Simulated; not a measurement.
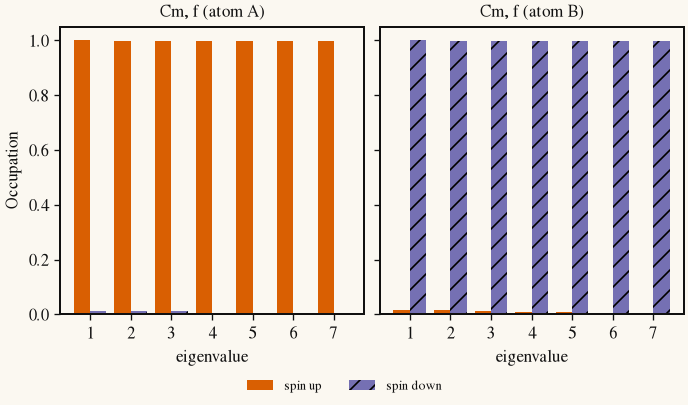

Eigenvalues of the local occupation matrix of the f shell, one panel for each unlike atom (Löwdin-orthogonalised atomic projectors).

Calculation on CmBi, space group P1, 8 atoms in the cell, a distorted cell.

Computed with an electronic-structure code: DFT with PBE, PAW plane waves, Ueff = 4.75 eV on Cm f, spin-polarised, 3×3×4 k mesh, 420 eV cutoff.

### How many states of the shell are filled, counting eigenvalues over 0.6?

Counting eigenvalues over 0.6 as filled, Cm (atom A) has 7 filled f states (f⁷), 7 up and 0 down; the eigenvalues sum to 7.0; Cm (atom B) has 7 filled f states (f⁷), 0 up and 7 down; the eigenvalues sum to 7.1.

The run may have settled in a state above the lowest, so this need not be the ground state. The atoms aren't at rest in this cell (largest force 1.3 eV/Å), so the relaxed material can differ. The cell is at 6 GPa in this functional. Spin-orbit coupling is left out, which matters for Cm and Bi.

Run time: the run behind this (8 atoms in its input) took 4.5 min of wall time on one thread (processor not recorded). The program was a development build.
